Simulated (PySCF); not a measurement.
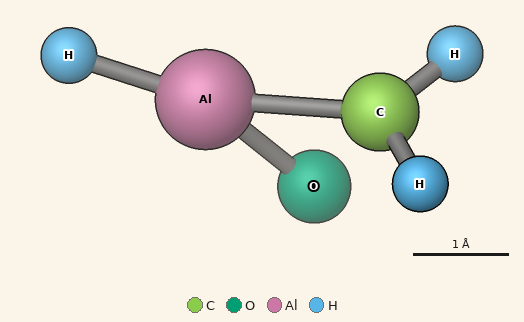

The starting structure (ball-and-stick view, seen at a tilt). Sticks mark near contacts. Bond lengths as drawn: Al–C 1.90 Å, Al–H 1.51 Å, Al–O 1.66 Å and C–H 1.09 Å.

**CH3AlO: geometry relaxation**

- system: CH3AlO
- method: RKS PBE0-D4/def2-TZVP, density fitting (PySCF 2.14.0)

### Input file
```python
import json, numpy as np
from pyscf import gto, scf, dft, mp, cc
EV, BOHR = 27.211386245988, 0.529177210903
mol = gto.M(atom="""
C -0.029630 -0.226690 -0.790390
O 0.237790 -1.007320 0.590100
Al -0.026630 0.593690 0.921440
H -0.896760 -0.694830 -1.251630
H 0.852740 -0.373280 -1.408470
H -0.137510 1.708430 1.938960
""", basis="def2-tzvp", charge=0, spin=0, max_memory=4335, verbose=0)
def mean_field(mol, dm=None):
    mf = dft.RKS(mol, xc="pbe0").density_fit()
    mf.conv_tol = 1e-9; mf.grids.level = 4
    mf.kernel(dm0=dm)
    if not mf.converged: mf = mf.newton().run(mf.mo_coeff, mf.mo_occ)
    assert mf.converged
    return mf
def d4(mol):
    from pyscf.dispersion.dftd4 import DFTD4Dispersion
    real = gto.M(atom=[(mol.atom_pure_symbol(i), mol.atom_coord(i)) for i in range(6)], unit='B', charge=mol.charge, spin=None, basis='def2-svp', verbose=0)
    r = DFTD4Dispersion(real, xc="pbe0", atm=True).get_dispersion(grad=True); return r["energy"], r["gradient"]
def energy_and_gradient(mol, dm=None):
    mf = mean_field(mol, dm); e, g = d4(mol)
    return mf, (mf.e_tot + e) * EV, (mf.nuc_grad_method().kernel()[:6] + g) * EV / BOHR
out = {}
# rational-function steps on a BFGS-updated Hessian; the first Hessian (eV/A^2) comes from GFN2-xTB
H = np.load("h0.npy"); x = mol.atom_coords(unit="A").ravel(); dm = old = None; trust = 0.2; steps = []
for it in range(90):
    mol.set_geom_(x.reshape(-1, 3), unit="A"); mf, e, g = energy_and_gradient(mol, dm); g = g.ravel(); dm = mf.make_rdm1()
    print(f"relax step {it + 1}: E = {e:.6f} eV, largest force component {abs(g).max():.4f} eV/A", flush=True); steps.append([e, x.reshape(-1, 3).tolist(), (-g).reshape(-1, 3).tolist()])
    if abs(g).max() < 0.008: out['converged'] = True; break
    if old is not None:
        s, z = x - old[0], g - old[1]
        if s @ z > 1e-8: H = H + np.outer(z, z) / (s @ z) - np.outer(H @ s, H @ s) / (s @ H @ s)
        trust = max(0.03, trust / 2) if e > old[2] + 1e-4 else min(0.35, trust * 1.3)
    w, V = np.linalg.eigh(H); w = np.maximum(abs(w), 0.08); f = V.T @ g; M = np.diag(np.append(w, 0.0)); M[-1, :-1] = M[:-1, -1] = f
    dx = V @ (-f / (w - np.linalg.eigvalsh(M)[0])); big = np.linalg.norm(dx.reshape(-1, 3), axis=1).max(); dx *= min(1, trust / big)
    old = (x, g, e); x = x + dx
out.update(energy=e, forces=steps[-1][2], positions=steps[-1][1], steps=steps)
out['s2'] = mf.spin_square()[0]; out['nelec'] = mol.nelec
print(f"Total energy {out['energy']:.6f} eV, <S^2> {out['s2']:.4f}")
json.dump(out, open("out.json", "w"), default=float)
```

Hardware: 2 threads of INTEL XEON PLATINUM @ 2.30GHz, 23 GiB of memory available, shared host.

Launched with:
```bash
OMP_NUM_THREADS=2 python run.py
```

### The program's output
```
relax step 1: E = -9723.386863 eV, largest force component 1.2935 eV/A
relax step 2: E = -9723.553015 eV, largest force component 0.3442 eV/A
relax step 3: E = -9723.556158 eV, largest force component 0.4295 eV/A
relax step 4: E = -9723.558031 eV, largest force component 0.1627 eV/A
relax step 5: E = -9723.559034 eV, largest force component 0.0627 eV/A
relax step 6: E = -9723.559087 eV, largest force component 0.0398 eV/A
relax step 7: E = -9723.559059 eV, largest force component 0.0485 eV/A
relax step 8: E = -9723.559108 eV, largest force component 0.0044 eV/A
```

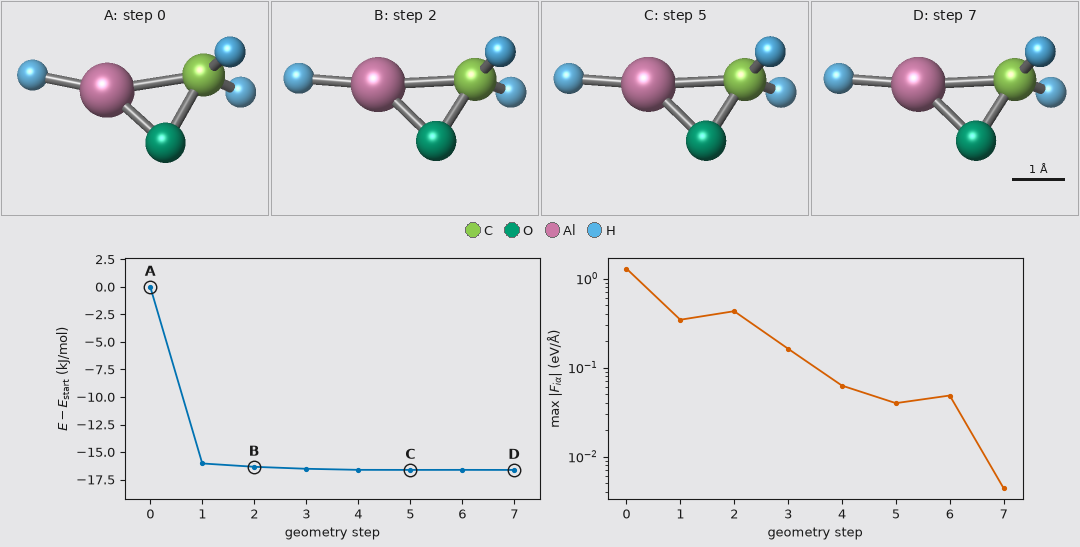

Frames of the relaxation (ball-and-stick view, seen at a tilt) above the curves, on which the letters mark them (the first geometry is step 0 here and step 1 in the log).

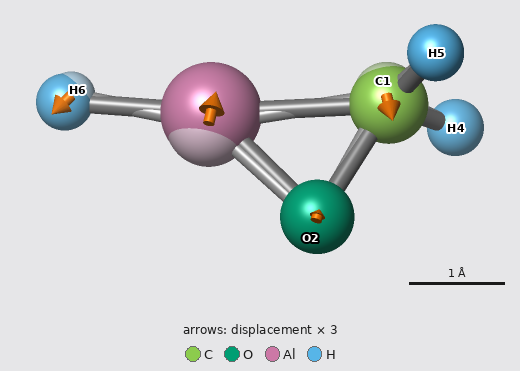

Start (faint) and end (solid) with the displacements as orange arrows, magnified 3 times (ball-and-stick view, seen at a tilt). The two geometries are laid on each other by the best rigid fit. Over 7 geometry steps the energy falls by 16.6 kJ/mol. The largest force component goes from 1.3 to 0.0044 eV/Å. Al3 moves most after the best rigid fit: 0.13 Å. By element the largest moves are Al 0.13 Å, C 0.10 Å, H 0.10 Å, O 0.05 Å. Among the contacts that change: C1–O2 1.608 → 1.486 Å, Al3–H6 1.513 → 1.568 Å, O2–Al3 1.656 → 1.706 Å, C1–Al3 1.898 → 1.881 Å. Among the angles that change: C1–Al3–H6 157.6° → 172.2°, O2–Al3–H6 149.1° → 139.1°, O2–C1–H4 106.7° → 112.6°. (Atoms are counted from 1 in the order of the input.)

```
Total energy -9723.559108 eV, <S^2> 0.0000
```

### Trajectory as extended XYZ (Å, eV, eV/Å), 8 frames, from step=1 to step=8
```
6
Properties=species:S:1:pos:R:3:forces:R:3 step=1 energy=-9723.38686
C    -0.0296   -0.2267   -0.7904    0.2470  -0.8406   1.2935
O     0.2378   -1.0073    0.5901    0.0140  -0.5177  -0.8972
Al   -0.0266    0.5937    0.9214   -0.1633   0.4277  -0.9678
H    -0.8968   -0.6948   -1.2516   -0.0847   0.1879  -0.0502
H     0.8527   -0.3733   -1.4085    0.0247   0.2006  -0.0732
H    -0.1375    1.7084    1.9390   -0.0376   0.5421   0.6954
6
Properties=species:S:1:pos:R:3:forces:R:3 step=2 energy=-9723.55301
C    -0.0075   -0.3288   -0.7490   -0.0300   0.0225  -0.3442
O     0.2317   -0.9948    0.5492   -0.0128   0.1503   0.1605
Al   -0.0476    0.6718    0.8422    0.0098  -0.0048   0.0939
H    -0.9077   -0.6930   -1.2585    0.1578   0.0396   0.1030
H     0.8612   -0.3676   -1.4175   -0.1458  -0.0168   0.1326
H    -0.1298    1.7124    2.0350    0.0210  -0.1905  -0.1454
6
Properties=species:S:1:pos:R:3:forces:R:3 step=3 energy=-9723.55616
C    -0.0015   -0.3563   -0.7467    0.0038   0.1132   0.4295
O     0.2270   -0.9553    0.6044   -0.0461   0.2026  -0.1116
Al   -0.0589    0.7199    0.8098    0.0326  -0.2794  -0.2340
H    -0.8904   -0.7541   -1.2298   -0.0653  -0.0387  -0.0516
H     0.8729   -0.4352   -1.3873    0.0753  -0.0147  -0.0667
H    -0.1499    1.7836    1.9547   -0.0006   0.0172   0.0339
6
Properties=species:S:1:pos:R:3:forces:R:3 step=4 energy=-9723.55803
C    -0.0107   -0.3178   -0.7545    0.0255  -0.0921  -0.0260
O     0.2294   -0.9734    0.5596    0.0165  -0.0984   0.0100
Al   -0.0503    0.6817    0.8306   -0.0213   0.1627   0.1085
H    -0.9013   -0.7020   -1.2484   -0.0536   0.0002  -0.0469
H     0.8581   -0.3787   -1.4077    0.0329   0.0195  -0.0531
H    -0.1291    1.6951    2.0237   -0.0003   0.0085   0.0076
6
Properties=species:S:1:pos:R:3:forces:R:3 step=5 energy=-9723.55903
C    -0.0077   -0.3287   -0.7509   -0.0232  -0.0046  -0.0627
O     0.2245   -0.9714    0.5674    0.0072  -0.0235   0.0150
Al   -0.0526    0.6908    0.8280   -0.0028   0.0354   0.0194
H    -0.9017   -0.7062   -1.2503    0.0255   0.0073   0.0181
H     0.8621   -0.3878   -1.4066   -0.0078  -0.0033   0.0152
H    -0.1312    1.7120    2.0165    0.0008  -0.0108  -0.0049
6
Properties=species:S:1:pos:R:3:forces:R:3 step=6 energy=-9723.55909
C    -0.0099   -0.3304   -0.7509    0.0398   0.0112   0.0057
O     0.2308   -0.9661    0.5708   -0.0042   0.0044  -0.0003
Al   -0.0546    0.6965    0.8249   -0.0045  -0.0050  -0.0037
H    -0.9010   -0.7164   -1.2455   -0.0169  -0.0075  -0.0057
H     0.8603   -0.3874   -1.4063   -0.0161   0.0000   0.0065
H    -0.1360    1.7187    2.0117    0.0015  -0.0027  -0.0024
6
Properties=species:S:1:pos:R:3:forces:R:3 step=7 energy=-9723.55906
C    -0.0069   -0.3291   -0.7514   -0.0485  -0.0086   0.0385
O     0.2172   -0.9660    0.5732    0.0006   0.0137  -0.0074
Al   -0.0556    0.6994    0.8237    0.0087  -0.0141  -0.0097
H    -0.9009   -0.7069   -1.2490    0.0122   0.0067  -0.0030
H     0.8644   -0.3976   -1.4014    0.0289   0.0001  -0.0194
H    -0.1336    1.7219    2.0098   -0.0021   0.0028   0.0010
6
Properties=species:S:1:pos:R:3:forces:R:3 step=8 energy=-9723.55911
C    -0.0091   -0.3284   -0.7509   -0.0044  -0.0002  -0.0006
O     0.2230   -0.9657    0.5713    0.0005  -0.0013   0.0007
Al   -0.0555    0.6980    0.8249    0.0003   0.0008  -0.0010
H    -0.9016   -0.7094   -1.2481    0.0014   0.0009   0.0008
H     0.8618   -0.3904   -1.4040    0.0022  -0.0004  -0.0008
H    -0.1349    1.7197    2.0117   -0.0003   0.0007   0.0010
```

### Key numbers

```tsv
quantity	value
outcome	converged
total energy	−9723.5591 eV
largest force (length of the vector) at the end	0.004 eV/Å
wall time	66 s (CPU time 2 min)
peak memory	1.1 GiB
```

Hardware used: 2 threads of Intel Xeon Platinum 8581C. The machine was shared with other jobs.
